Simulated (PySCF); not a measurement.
## Electronic structure of C4H10OSi2 (SMILES C=C[SiH2]/C=C/O[SiH3]) in real space

```yaml
atoms:
  - { symbol: C, position_ang: [-3.4157, -0.4443, -0.0109] }
  - { symbol: C, position_ang: [-2.4476, 0.4576, -0.0350] }
  - { symbol: Si, position_ang: [-1.0993, 0.5693, -1.3446] }
  - { symbol: C, position_ang: [0.5638, 0.2533, -0.5398] }
  - { symbol: C, position_ang: [0.7179, -0.1870, 0.7022] }
  - { symbol: O, position_ang: [1.8788, -0.4302, 1.3298] }
  - { symbol: Si, position_ang: [3.4386, -0.3116, 0.8774] }
  - { symbol: H, position_ang: [-3.5012, -1.2011, -0.7741] }
  - { symbol: H, position_ang: [-4.1684, -0.4750, 0.7633] }
  - { symbol: H, position_ang: [-2.4194, 1.1952, 0.7594] }
  - { symbol: H, position_ang: [-1.3463, -0.4165, -2.4053] }
  - { symbol: H, position_ang: [-1.1027, 1.9218, -1.9244] }
  - { symbol: H, position_ang: [1.4601, 0.4355, -1.1186] }
  - { symbol: H, position_ang: [-0.1333, -0.3948, 1.3421] }
  - { symbol: H, position_ang: [3.7730, 1.0611, 0.4928] }
  - { symbol: H, position_ang: [3.7271, -1.2062, -0.2453] }
  - { symbol: H, position_ang: [4.0676, -0.7260, 2.1209] }
```

Geometry: GFN2-xTB.

Method: KT3/pcSseg-1, SCF density, gas phase, non-relativistic (PySCF).

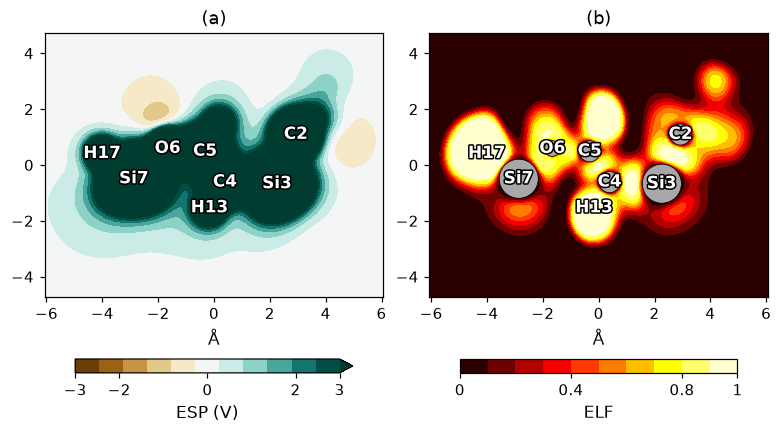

Figure 1. (a) molecular electrostatic potential; (b) ELF on the plane of atoms C2, Si3 and C4. Grey discs cover the atomic cores in the ELF map.

> Read the bonding off the picture.

- Atoms in the plane: C, Si, O and H.
- C–C (1.33 Å): the ELF peaks at about 0.95 between the atoms; a multiple bond.
- C–O (1.34 Å): the ELF peaks at about 0.85 between the atoms (a polar covalent bond).
- Si–O (1.63 Å): the ELF peaks at about 0.85 between the atoms (a polar covalent bond).
- C–Si (1.87 Å): the ELF peaks at about 0.95 between the atoms, as expected for a covalent bond.
- C–H (1.08 Å): the ELF climbs to about 1 towards the hydrogen, as it does in any bond to H; a covalent bond by its length.
- The ELF also peaks beside O6, away from the bonds: lone-pair regions.
- In this plane, outside the dense part of the molecule, the potential is most negative (−1.2 V) near O6.

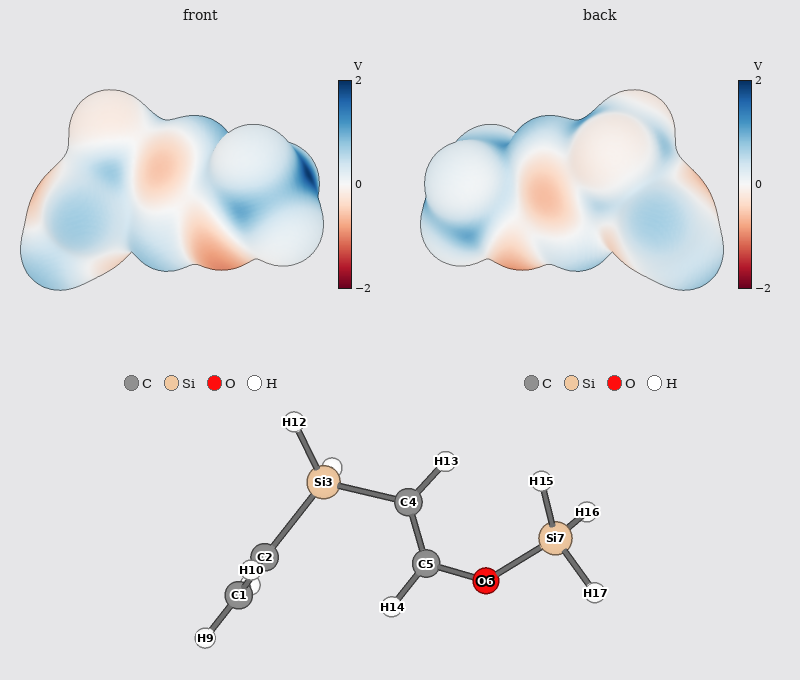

Figure 2. The molecular electrostatic potential painted on the density surface at 0.002 e/bohr³, seen from the front and from behind; the colour scale runs from red (negative) to blue (positive). The bare structure is drawn below in the same view.

> Which sites attract a positive test charge, and which a negative one?

A positive charge is drawn to the negative regions and a negative charge to the positive ones. The most negative region (about −0.9 V) lies over O6, the most positive (about +1.7 V) over Si7.

> How polar is the molecule by this calculation?

Its dipole moment is 0.52 D.

The KT3/pcSseg-1 NMR shielding run behind this (17 atoms in its input) took 92 s of wall time on one thread of AMD EPYC 7571, with a peak memory of 0.7 GiB. The host was shared with other jobs, which can slow a run.
